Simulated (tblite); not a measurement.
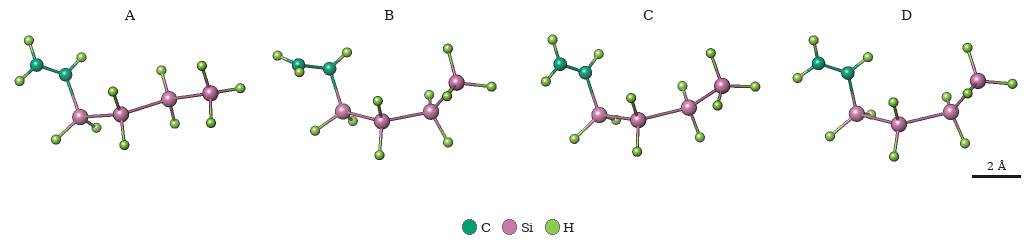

4 geometries from one relaxation of C2H12Si4 (charge +1, multiplicity 2), in shuffled order. Style: ball-and-stick. Shown at a tilt.

The calculation used tblite 0.8.0, GFN2-xTB geometry optimisation, gas phase. 

Order the frames from highest to lowest energy.

B, D, C, A. They are steps 0, 29, 153, 260, at +314.9 kJ/mol, +8.88 kJ/mol, +1.54 kJ/mol relative to the last. After 260 geometry steps the energy has fallen by 314.9 kJ/mol. The largest move after the best rigid fit is that of an H atom, 2.09 Å. Largest moves by element: H 2.09 Å, Si 0.71 Å, C 0.40 Å. Among the contacts that change: Si–Si 2.233 → 2.426 Å, C–C 1.507 → 1.328 Å, Si–Si 2.252 → 2.395 Å, Si–Si 2.244 → 2.374 Å. Bond angles that change, for instance: C–C–Si 111.4° → 124.4°, C–C–H 107.6° → 118.4°, C–Si–Si 112.2° → 103.3°. Among other motions, groups turn about Si–Si by about 45°. Cost: 2.6 s on 1 thread of Arm Neoverse V1 (shared host).
